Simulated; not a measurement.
# Ga33Sb31: geometry relaxation (part 1 of 2)

- system: Ga33Sb31 (defect cell, 64 atoms in the cell)
- method: DFT, PBEsol, PAW, plane waves

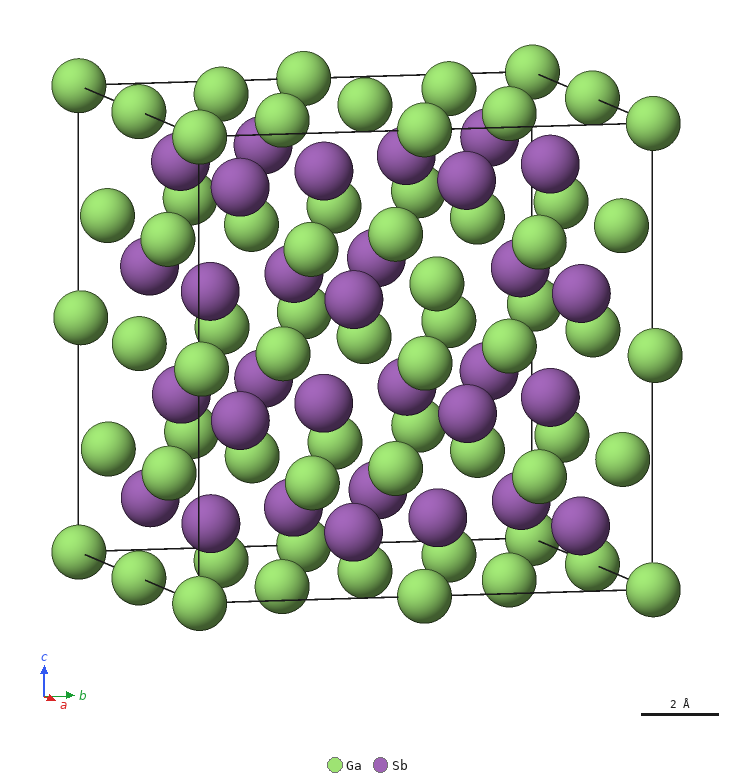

*The input geometry (spheres-only view of the cell of the calculation, seen slightly off an axis).*

**Results in brief**

| quantity | value |
| --- | --- |
| outcome | converged |
| electrons treated | 894 |
| free energy | −322182.9440 eV |
| Fermi energy | 7.393 eV |
| net moment of the cell | 1.89 μB |
| largest force (length of the vector) at the end | 0.006 eV/Å |
| hardware | 1 × NVIDIA H100 80GB HBM3, 11 threads of AMD EPYC, 170 GiB of memory available, shared host |
| wall time | 18 s (CPU time 30 s) |
| peak memory | 1.7 GiB |

**Remarks**

The k-point mesh is coarse for a cell of this size, so the results may not be converged.

**Input**
```yaml
crystal:
  lattice:
    - [12.226787, 0.000000, 0.000000]
    - [0.000000, 12.226787, 0.000000]
    - [0.000000, 0.000000, 12.226787]
  atoms:
    - { symbol: Ga, position: [0.001846, 0.001258, 0.999205] }
    - { symbol: Ga, position: [0.001997, 0.005388, 0.501521] }
    - { symbol: Ga, position: [0.998241, 0.497862, 0.999768] }
    - { symbol: Ga, position: [0.999944, 0.498714, 0.499573] }
    - { symbol: Ga, position: [0.499985, 0.000855, 0.998552] }
    - { symbol: Ga, position: [0.499712, 0.001921, 0.501095] }
    - { symbol: Ga, position: [0.501832, 0.498829, 0.998857] }
    - { symbol: Ga, position: [0.496737, 0.498259, 0.501043], spin: 0.4 }
    - { symbol: Ga, position: [0.625141, 0.624609, 0.624725], spin: 0.4 }
    - { symbol: Ga, position: [0.253103, 0.247938, 0.001681] }
    - { symbol: Ga, position: [0.247290, 0.251557, 0.501257] }
    - { symbol: Ga, position: [0.249578, 0.751151, 0.998172] }
    - { symbol: Ga, position: [0.248435, 0.751191, 0.500676] }
    - { symbol: Ga, position: [0.753925, 0.249159, 0.000846] }
    - { symbol: Ga, position: [0.750195, 0.252186, 0.499547] }
    - { symbol: Ga, position: [0.750043, 0.750872, 0.999805] }
    - { symbol: Ga, position: [0.749338, 0.751262, 0.501179], spin: 0.4 }
    - { symbol: Ga, position: [0.249078, 0.000333, 0.247506] }
    - { symbol: Ga, position: [0.250862, 0.998029, 0.748300] }
    - { symbol: Ga, position: [0.249983, 0.499854, 0.247683] }
    - { symbol: Ga, position: [0.244176, 0.499133, 0.753328] }
    - { symbol: Ga, position: [0.749258, 0.001249, 0.250846] }
    - { symbol: Ga, position: [0.750713, 0.998139, 0.752310] }
    - { symbol: Ga, position: [0.751495, 0.500013, 0.246307] }
    - { symbol: Ga, position: [0.749852, 0.500354, 0.748409], spin: 0.4 }
    - { symbol: Ga, position: [0.000089, 0.250166, 0.250250] }
    - { symbol: Ga, position: [0.996973, 0.247946, 0.750646] }
    - { symbol: Ga, position: [0.996848, 0.751812, 0.248592] }
    - { symbol: Ga, position: [0.999870, 0.750517, 0.751701] }
    - { symbol: Ga, position: [0.499178, 0.250916, 0.253000] }
    - { symbol: Ga, position: [0.500183, 0.249162, 0.749395] }
    - { symbol: Ga, position: [0.499341, 0.747595, 0.250144] }
    - { symbol: Ga, position: [0.498789, 0.747587, 0.750262], spin: 0.4 }
    - { symbol: Sb, position: [0.123528, 0.126239, 0.125330] }
    - { symbol: Sb, position: [0.123727, 0.124579, 0.622263] }
    - { symbol: Sb, position: [0.124784, 0.627998, 0.127662] }
    - { symbol: Sb, position: [0.126446, 0.624099, 0.625602] }
    - { symbol: Sb, position: [0.621125, 0.127363, 0.124697] }
    - { symbol: Sb, position: [0.627483, 0.124286, 0.623590] }
    - { symbol: Sb, position: [0.624666, 0.626688, 0.123097] }
    - { symbol: Sb, position: [0.372703, 0.375594, 0.125169] }
    - { symbol: Sb, position: [0.374065, 0.376305, 0.626664] }
    - { symbol: Sb, position: [0.375966, 0.876997, 0.125308] }
    - { symbol: Sb, position: [0.376565, 0.874699, 0.624300] }
    - { symbol: Sb, position: [0.872021, 0.375065, 0.126681] }
    - { symbol: Sb, position: [0.873547, 0.375446, 0.625725] }
    - { symbol: Sb, position: [0.874074, 0.875060, 0.125874] }
    - { symbol: Sb, position: [0.876840, 0.875995, 0.624417] }
    - { symbol: Sb, position: [0.377395, 0.127241, 0.375260] }
    - { symbol: Sb, position: [0.379390, 0.124801, 0.874722] }
    - { symbol: Sb, position: [0.377151, 0.624785, 0.377695] }
    - { symbol: Sb, position: [0.373871, 0.624042, 0.872094] }
    - { symbol: Sb, position: [0.875160, 0.124686, 0.373907] }
    - { symbol: Sb, position: [0.873797, 0.124650, 0.874100] }
    - { symbol: Sb, position: [0.876389, 0.625196, 0.374249] }
    - { symbol: Sb, position: [0.876564, 0.623025, 0.874265] }
    - { symbol: Sb, position: [0.127158, 0.375224, 0.374592] }
    - { symbol: Sb, position: [0.124452, 0.374637, 0.874506] }
    - { symbol: Sb, position: [0.124312, 0.873021, 0.375681] }
    - { symbol: Sb, position: [0.123992, 0.874371, 0.876678] }
    - { symbol: Sb, position: [0.625471, 0.375014, 0.376123] }
    - { symbol: Sb, position: [0.624299, 0.375711, 0.873760] }
    - { symbol: Sb, position: [0.626175, 0.874515, 0.374003] }
    - { symbol: Sb, position: [0.629582, 0.873400, 0.874625] }
  symmetry: { detect: false }
kpoints:
  mp_grid: { grid: [1, 1, 1], shift: [0.25, 0.25, 0.25] }
hamiltonian:
  xc: pbesol
magnetization:
  spin_polarized: true
scf:
  occupations: { method: fermi_dirac, width: 0.01 }
relax:
  f_tol: 0.03
  max_steps: 80
  escape_saddle: false
  adjacent_minimum: "off"
output:
  forces: true
  eigenvalues: true
  populations: true
  write_density: true
  write_potential: true
  elf: true
  volumetric_format: npy
```

Command:
```bash
dft run in.yaml --threads 11 --pin off --max-ram 161500MiB --runs-dir r --events-out ev --progress --plain --backend cuda --devices 0, --max-vram 75GiB
```

**Output**
```
Pseudopotentials: kind: paw
Functional definition: PBEsol
  exchange = pbesol_x
  correlation = pbesol_c
Crystal: 64 atoms, lattice volume = 1827.835 Å³
Basis set: ecut = 420 eV, 35729 PW (Γ), exchange–correlation on 180×180×180 points (8 copies of the dense FFT grid, shifted against one another)
Bands: 538, of which v1, the nominal top of the filled ones, is band 447 counted from 1 (446 counted from 0)
Symmetry: 1 space group operations
k-points: 1
Non-local potential: Ga, projectors of the file, l = 0: 2, l = 1: 2, l = 2: 3, l = 3: 1
Non-local potential: Sb, projectors of the file, l = 0: 2, l = 1: 2, l = 2: 2, l = 3: 2
PAW form: soft (Blöchl's): semilocal exchange-correlation on the pseudo side does not see the compensation charge
PAW frozen core: Ga, regenerated for the run's functional, and the local potential with it (the file was generated under x = pbe(κ = 0.804, μ = 0.2195149727645171), c = pbe(β = 0.06672455060314922))
PAW frozen core: Sb, regenerated for the run's functional, and the local potential with it (the file was generated under x = pbe(κ = 0.804, μ = 0.2195149727645171), c = pbe(β = 0.06672455060314922))
PAW one-centre angular grid: Ga, 590 points (default); XC on 64 Gauss nodes
PAW one-centre angular grid: Sb, 590 points (default); XC on 64 Gauss nodes
Initial density: superposition of atomic densities (chi_scale 0.1, normalization cell)
Starting moments: Σ|m| = 2 μB on 5 of 64 sites
Initial wavefunctions: pseudopotential atomic-orbital guess
Functional: x = pbesol(κ = 0.804, μ = 0.12345679012345678), c = pbesol(β = 0.046)
iter 1 solved again at ethr=1.36e-3 eV; its pass at ethr=3.10e-3 eV (dr2=1.21e1 eV) is discarded
SCF iter   1: F=—  HF=-322184.477949 eV  |F-HF|=—  |Δ(HF+E_count)|=         —  Δρ=1.66e-2 (↑1.66e-2 ↓1.61e-2)  dr2=1.22e1  dr2_m=1.58e0  M=1.307 μB ∫|m|=1.313 μB  β_m=0.30  ethr=1.36e-3  ⟨swp⟩=2.0  Hψ=5157  notcnv=0
preconditioner: auto → Kerker (q_TF=auto, 2.422 Å⁻¹)  [metal: Δε(μ)=0.022 eV  Ē_g=13.404 eV  σ=0.010 eV  W_gap=0.49  n_scr=460 (ndim 8)  ℏωp=21.0 eV  f_vac=0.007  D(μ)=54.71/eV (n_scr^D=388)]
spin=Collinear: Kerker preconditioning applied to the charge; magnetization (m = ρ↑ − ρ↓) channel mixes plain (no charge-response kernel on spin).
SCF iter   2: F=—  HF=-322183.496042 eV  |F-HF|=—  |Δ(HF+E_count)|=   9.82e-1  Δρ=1.25e-2 (↑1.25e-2 ↓1.24e-2)  dr2=7.78e0  dr2_m=7.90e-1  M=1.584 μB ∫|m|=1.591 μB  β_m=0.30  ethr=1.36e-3  ⟨swp⟩=1.5  Hψ=1079  notcnv=0
preconditioner: auto → Resta (q_TF=auto, 2.422 Å⁻¹)  ε∞=3.4  [insulator: Δε(μ)=0.035 eV  Ē_g=13.559 eV  σ=0.010 eV  W_gap=0.71  n_scr=460 (ndim 8)  ℏωp=21.0 eV  f_vac=0.009  D(μ)=36.55/eV (n_scr^D=202)  ε∞_Penn≈3.4]
spin=Collinear: Resta preconditioning applied to the charge; magnetization (m = ρ↑ − ρ↓) channel mixes plain (no charge-response kernel on spin).
SCF iter   3: F=—  HF=-322182.227510 eV  |F-HF|=—  |Δ(HF+E_count)|=    1.27e0  Δρ=5.64e-3 (↑4.95e-3 ↓5.64e-3)  dr2=6.11e-1  dr2_m=3.98e-1  M=1.821 μB ∫|m|=1.832 μB  β_m=0.30  ethr=8.70e-4  ⟨swp⟩=3.0  Hψ=2152  notcnv=0
SCF iter   4: F=—  HF=-322182.115977 eV  |F-HF|=—  |Δ(HF+E_count)|=   1.12e-1  Δρ=3.71e-3 (↑3.67e-3 ↓3.71e-3)  dr2=1.62e-1  dr2_m=2.01e-1  M=1.930 μB ∫|m|=1.947 μB  β_m=0.30  ethr=6.84e-5  ⟨swp⟩=2.0  Hψ=1834  notcnv=0  defer=170
SCF iter   5: F=—  HF=-322182.175974 eV  |F-HF|=—  |Δ(HF+E_count)|=   6.00e-2  Δρ=2.63e-3 (↑2.63e-3 ↓2.49e-3)  dr2=2.67e-2  dr2_m=1.02e-1  M=1.966 μB ∫|m|=1.991 μB  β_m=0.30  ethr=1.81e-5  ⟨swp⟩=2.0  Hψ=1812  notcnv=0  defer=170
SCF iter   6: F=—  HF=-322182.202648 eV  |F-HF|=—  |Δ(HF+E_count)|=   2.67e-2  Δρ=1.79e-3 (↑1.79e-3 ↓1.77e-3)  dr2=5.36e-3  dr2_m=5.15e-2  M=1.982 μB ∫|m|=2.015 μB  β_m=0.30  ethr=2.99e-6  ⟨swp⟩=2.0  Hψ=1502  notcnv=0  defer=170
SCF iter   7: F=—  HF=-322182.210476 eV  |F-HF|=—  |Δ(HF+E_count)|=   7.83e-3  Δρ=1.26e-3 (↑1.26e-3 ↓1.25e-3)  dr2=7.16e-4  dr2_m=2.62e-2  M=1.989 μB ∫|m|=2.030 μB  β_m=1.00  ethr=6.00e-7  ⟨swp⟩=2.0  Hψ=1812  notcnv=0  defer=170
SCF iter   8: F=—  HF=-322182.210926 eV  |F-HF|=—  |Δ(HF+E_count)|=   4.50e-4  Δρ=1.25e-4 (↑8.84e-5 ↓1.25e-4)  dr2=7.39e-4  dr2_m=1.23e-4  M=1.997 μB ∫|m|=2.063 μB  β_m=0.30  ethr=8.01e-8  ⟨swp⟩=3.0  Hψ=2001  notcnv=0  defer=170
SCF iter   9: F=—  HF=-322182.214587 eV  |F-HF|=—  |Δ(HF+E_count)|=   3.66e-3  Δρ=7.65e-5 (↑6.32e-5 ↓7.65e-5)  dr2=1.02e-4  dr2_m=6.33e-5  M=1.997 μB ∫|m|=2.065 μB  β_m=0.30  ethr=8.01e-8  ⟨swp⟩=2.0  Hψ=1212  notcnv=0  defer=170
Mixer restart at iter 9: flushing history
spin-set hold released at iteration 9 (site moments contracting): the magnetisation degrees of freedom join the quasi-Newton model from the next iteration; the mixer history was flushed
SCF iter  10: F=—  HF=-322182.216386 eV  |F-HF|=—  |Δ(HF+E_count)|=   1.80e-3  Δρ=5.98e-5 (↑4.93e-5 ↓5.98e-5)  dr2=5.66e-5  dr2_m=3.97e-5  M=1.997 μB ∫|m|=2.066 μB  β_m=0.65  ethr=1.14e-8  ⟨swp⟩=2.0  Hψ=1212  notcnv=0  defer=170
SCF iter  11: F=—  HF=-322182.218235 eV  |F-HF|=—  |Δ(HF+E_count)|=   1.85e-3  Δρ=1.40e-5 (↑1.25e-5 ↓1.40e-5)  dr2=5.38e-5  dr2_m=1.66e-6  M=1.998 μB ∫|m|=2.071 μB  β_m=0.58  ethr=6.33e-9  ⟨swp⟩=3.0  Hψ=1669  notcnv=0  defer=170
SCF iter  12: F=—  HF=-322182.218231 eV  |F-HF|=—  |Δ(HF+E_count)|=   4.51e-6  Δρ=9.30e-6 (↑8.59e-6 ↓9.30e-6)  dr2=3.05e-6  dr2_m=1.11e-6  M=1.998 μB ∫|m|=2.072 μB  β_m=0.77  ethr=2.52e-9  ⟨swp⟩=14.0  Hψ=9314  notcnv=0
SCF iter  13: F=-322182.218234 eV  HF=-322182.218233 eV  |F-HF|=4.96e-7  |Δ(HF+E_count)|=   2.45e-6  Δρ=3.25e-6 (↑3.10e-6 ↓3.25e-6)  dr2=3.71e-7  dr2_m=1.17e-7  M=1.998 μB ∫|m|=2.072 μB  ethr=3.42e-10  ⟨swp⟩=9.5  Hψ=7042  notcnv=0
SCF 1 converged in 13 iterations: F = -322182.218234 eV  dr2 = 3.71e-7
  greatest PAW one-centre occupation: 0.996 electrons in one spin orbital (limit 2), on the Sb atom at site 34 (counted from 0), in its partial waves of l = 2
relax step   1: F+E_penalty+E_count = -322182.21823392 eV  Δ(F+E_penalty+E_count) = +0.000e0 eV  max|allowed force component| = 1.031e0 eV/Å  Δτ_max = 0.0000 Å  (13 SCF iters, dr2 threshold 2.25e-5 eV, accepted)
Initial density: handed on by an earlier stage of this run
Starting moments: Σ|m| = 2 μB on 5 of 64 sites; this step starts from the density that it was given
Initial wavefunctions: those handed on with the density
iter 1 solved again at ethr=2.29e-5 eV; its pass at ethr=3.10e-3 eV (dr2=2.05e-1 eV) is discarded
SCF iter   1: F=—  HF=-322182.696474 eV  |F-HF|=—  |Δ(HF+E_count)|=         —  Δρ=5.05e-3 (↑3.37e-3 ↓5.05e-3)  dr2=2.09e-1  dr2_m=2.50e-1  M=1.983 μB ∫|m|=2.051 μB  β_m=0.30  ethr=2.29e-5  ⟨swp⟩=3.0  Hψ=3636  notcnv=0  defer=170
preconditioner: auto → Resta (q_TF=auto, 2.422 Å⁻¹)  ε∞=3.3  [insulator: Δε(μ)=0.104 eV  Ē_g=13.695 eV  σ=0.010 eV  W_gap=0.99  n_scr=460 (ndim 8)  ℏωp=21.0 eV  f_vac=0.074  D(μ)=1.66/eV (n_scr^D=0)  ε∞_Penn≈3.3]
spin=Collinear: Resta preconditioning applied to the charge; magnetization (m = ρ↑ − ρ↓) channel mixes plain (no charge-response kernel on spin).
SCF iter   2: F=—  HF=-322182.764766 eV  |F-HF|=—  |Δ(HF+E_count)|=   6.83e-2  Δρ=3.53e-3 (↑2.40e-3 ↓3.53e-3)  dr2=6.92e-2  dr2_m=1.24e-1  M=1.983 μB ∫|m|=2.046 μB  β_m=0.60  ethr=2.29e-5  ⟨swp⟩=2.0  Hψ=1110  notcnv=0  defer=170
SCF iter   3: F=—  HF=-322182.847486 eV  |F-HF|=—  |Δ(HF+E_count)|=   8.27e-2  Δρ=5.54e-4 (↑3.86e-4 ↓5.54e-4)  dr2=3.37e-2  dr2_m=2.43e-3  M=1.969 μB ∫|m|=2.023 μB  β_m=0.56  ethr=7.74e-6  ⟨swp⟩=3.0  Hψ=1231  notcnv=0  defer=170
relax step   2: F+E_penalty+E_count = -322182.84507821 eV  Δ(F+E_penalty+E_count) = -6.268e-1 eV  max|allowed force component| = 2.480e-1 eV/Å  Δτ_max = 0.1949 Å  (7 SCF iters, dr2 threshold 6.64e-5 eV, accepted)
preconditioner: auto → Resta (q_TF=auto, 2.422 Å⁻¹)  ε∞=3.3  [insulator: Δε(μ)=0.079 eV  Ē_g=13.700 eV  σ=0.010 eV  W_gap=0.96  n_scr=460 (ndim 8)  ℏωp=21.0 eV  f_vac=0.074  D(μ)=6.58/eV (n_scr^D=18)  ε∞_Penn≈3.3]
spin=Collinear: Resta preconditioning applied to the charge; magnetization (m = ρ↑ − ρ↓) channel mixes plain (no charge-response kernel on spin).
  greatest PAW one-centre occupation: 0.996 electrons in one spin orbital (limit 2), on the Sb atom at site 45 (counted from 0), in its partial waves of l = 2
relax step   3: F+E_penalty+E_count = -322182.93718615 eV  Δ(F+E_penalty+E_count) = -9.211e-2 eV  max|allowed force component| = 7.017e-2 eV/Å  Δτ_max = 0.0635 Å  (7 SCF iters, dr2 threshold 3.84e-6 eV, accepted)
SCF iter   1: F=—  HF=-322182.918604 eV  |F-HF|=—  |Δ(HF+E_count)|=         —  Δρ=1.41e-3 (↑9.91e-4 ↓1.41e-3)  dr2=9.64e-3  dr2_m=1.98e-2  M=1.892 μB ∫|m|=1.934 μB  β_m=0.30  ethr=2.37e-5  ⟨swp⟩=4.0  Hψ=1586  notcnv=0  defer=170
preconditioner: auto → Resta (q_TF=auto, 2.422 Å⁻¹)  ε∞=3.4  [insulator: Δε(μ)=0.070 eV  Ē_g=13.692 eV  σ=0.010 eV  W_gap=0.94  n_scr=460 (ndim 8)  ℏωp=21.0 eV  f_vac=0.074  D(μ)=10.53/eV (n_scr^D=26)  ε∞_Penn≈3.4]
spin=Collinear: Resta preconditioning applied to the charge; magnetization (m = ρ↑ − ρ↓) channel mixes plain (no charge-response kernel on spin).
SCF iter   2: F=—  HF=-322182.924241 eV  |F-HF|=—  |Δ(HF+E_count)|=   5.64e-3  Δρ=9.95e-4 (↑7.04e-4 ↓9.95e-4)  dr2=4.92e-3  dr2_m=9.81e-3  M=1.890 μB ∫|m|=1.932 μB  β_m=0.65  ethr=1.08e-6  ⟨swp⟩=2.0  Hψ=1422  notcnv=0  defer=170
SCF iter   3: F=—  HF=-322182.933443 eV  |F-HF|=—  |Δ(HF+E_count)|=   9.20e-3  Δρ=3.83e-5 (↑3.51e-5 ↓3.83e-5)  dr2=4.36e-4  dr2_m=2.69e-6  M=1.884 μB ∫|m|=1.925 μB  β_m=0.58  ethr=5.50e-7  ⟨swp⟩=2.0  Hψ=1214  notcnv=0  defer=170
SCF iter   4: F=—  HF=-322182.930024 eV  |F-HF|=—  |Δ(HF+E_count)|=   3.42e-3  Δρ=1.94e-5 (↑1.94e-5 ↓1.91e-5)  dr2=3.30e-5  dr2_m=1.26e-6  M=1.884 μB ∫|m|=1.925 μB  β_m=0.71  ethr=4.88e-8  ⟨swp⟩=2.0  Hψ=1212  notcnv=0  defer=170
SCF iter   5: F=—  HF=-322182.936090 eV  |F-HF|=—  |Δ(HF+E_count)|=   6.07e-3  Δρ=7.65e-6 (↑6.83e-6 ↓7.65e-6)  dr2=1.02e-5  dr2_m=1.52e-7  M=1.883 μB ∫|m|=1.924 μB  β_m=0.73  ethr=3.69e-9  ⟨swp⟩=2.0  Hψ=1552  notcnv=0  defer=170
SCF iter   6: F=—  HF=-322182.936091 eV  |F-HF|=—  |Δ(HF+E_count)|=   2.91e-7  Δρ=2.87e-6 (↑2.87e-6 ↓2.87e-6)  dr2=1.68e-6  dr2_m=1.10e-8  M=1.883 μB ∫|m|=1.924 μB  β_m=0.73  ethr=1.14e-9  ⟨swp⟩=2.0  Hψ=1338  notcnv=0  defer=170
SCF iter   7: F=—  HF=-322182.936091 eV  |F-HF|=—  |Δ(HF+E_count)|=   7.97e-8  Δρ=1.05e-6 (↑9.90e-7 ↓1.05e-6)  dr2=1.63e-7  dr2_m=1.87e-9  M=1.882 μB ∫|m|=1.923 μB  β_m=0.74  ethr=1.88e-10  ⟨swp⟩=2.0  Hψ=1432  notcnv=0  defer=170
SCF iter   8: F=-322182.936091 eV  HF=-322182.936091 eV  |F-HF|=1.16e-9  |Δ(HF+E_count)|=   4.73e-8  Δρ=4.38e-7 (↑4.36e-7 ↓4.38e-7)  dr2=2.05e-8  dr2_m=1.69e-10  M=1.882 μB ∫|m|=1.923 μB  ethr=1.12e-11  ⟨swp⟩=14.5  Hψ=7410  notcnv=0
SCF 4 converged in 8 iterations: F = -322182.936091 eV  dr2 = 2.05e-8
  greatest PAW one-centre occupation: 0.996 electrons in one spin orbital (limit 2), on the Sb atom at site 62 (counted from 0), in its partial waves of l = 2
relax step   4: F+E_penalty+E_count = -322182.93609082 eV  Δ(F+E_penalty+E_count) = +1.095e-3 eV  max|allowed force component| = 1.547e-1 eV/Å  Δτ_max = 0.0512 Å  (8 SCF iters, rejected (line search))
SCF iter   1: F=—  HF=-322182.933695 eV  |F-HF|=—  |Δ(HF+E_count)|=         —  Δρ=8.27e-4 (↑5.66e-4 ↓8.27e-4)  dr2=2.51e-3  dr2_m=7.15e-3  M=1.888 μB ∫|m|=1.930 μB  β_m=0.30  ethr=2.60e-6  ⟨swp⟩=3.0  Hψ=2114  notcnv=0  defer=170
preconditioner: auto → Resta (q_TF=auto, 2.422 Å⁻¹)  ε∞=3.4  [insulator: Δε(μ)=0.070 eV  Ē_g=13.688 eV  σ=0.010 eV  W_gap=0.94  n_scr=460 (ndim 8)  ℏωp=21.0 eV  f_vac=0.074  D(μ)=10.86/eV (n_scr^D=32)  ε∞_Penn≈3.4]
spin=Collinear: Resta preconditioning applied to the charge; magnetization (m = ρ↑ − ρ↓) channel mixes plain (no charge-response kernel on spin).
SCF iter   2: F=—  HF=-322182.935904 eV  |F-HF|=—  |Δ(HF+E_count)|=   2.21e-3  Δρ=5.83e-4 (↑4.01e-4 ↓5.83e-4)  dr2=1.23e-3  dr2_m=3.55e-3  M=1.889 μB ∫|m|=1.931 μB  β_m=0.65  ethr=2.81e-7  ⟨swp⟩=2.0  Hψ=1240  notcnv=0  defer=170
SCF iter   3: F=—  HF=-322182.941375 eV  |F-HF|=—  |Δ(HF+E_count)|=   5.47e-3  Δρ=2.49e-5 (↑2.01e-5 ↓2.49e-5)  dr2=2.20e-4  dr2_m=1.89e-6  M=1.891 μB ∫|m|=1.933 μB  β_m=0.56  ethr=1.38e-7  ⟨swp⟩=2.0  Hψ=1210  notcnv=0  defer=170
SCF iter   4: F=—  HF=-322182.938211 eV  |F-HF|=—  |Δ(HF+E_count)|=   3.16e-3  Δρ=1.04e-5 (↑1.04e-5 ↓9.85e-6)  dr2=8.43e-6  dr2_m=2.94e-7  M=1.891 μB ∫|m|=1.933 μB  β_m=0.69  ethr=2.46e-8  ⟨swp⟩=2.0  Hψ=1212  notcnv=0  defer=170
SCF iter   5: F=—  HF=-322182.943992 eV  |F-HF|=—  |Δ(HF+E_count)|=   5.78e-3  Δρ=3.81e-6 (↑3.81e-6 ↓3.77e-6)  dr2=1.77e-6  dr2_m=3.88e-8  M=1.891 μB ∫|m|=1.933 μB  β_m=0.77  ethr=9.43e-10  ⟨swp⟩=2.0  Hψ=1212  notcnv=0  defer=170
SCF iter   6: F=—  HF=-322182.943992 eV  |F-HF|=—  |Δ(HF+E_count)|=   2.69e-7  Δρ=1.45e-6 (↑1.44e-6 ↓1.45e-6)  dr2=5.09e-7  dr2_m=1.93e-9  M=1.891 μB ∫|m|=1.933 μB  β_m=0.71  ethr=1.98e-10  ⟨swp⟩=2.0  Hψ=1486  notcnv=0  defer=170
SCF iter   7: F=-322182.943992 eV  HF=-322182.943992 eV  |F-HF|=3.55e-9  |Δ(HF+E_count)|=   2.89e-8  Δρ=4.54e-7 (↑4.54e-7 ↓4.49e-7)  dr2=2.80e-8  dr2_m=2.03e-10  M=1.892 μB ∫|m|=1.933 μB  ethr=1.12e-11  ⟨swp⟩=12.0  Hψ=7316  notcnv=0
SCF 5 converged in 7 iterations: F = -322182.943992 eV  dr2 = 2.80e-8
relax step   5: F+E_penalty+E_count = -322182.94399233 eV  Δ(F+E_penalty+E_count) = -6.806e-3 eV  max|allowed force component| = 4.690e-3 eV/Å  Δτ_max = 0.0189 Å  (7 SCF iters, accepted)
```

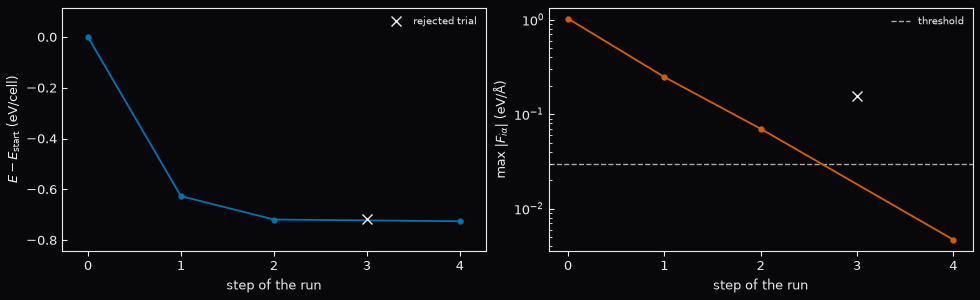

*Progress of the relaxation, step by step (the first geometry is step 0 here and step 1 in the log).*
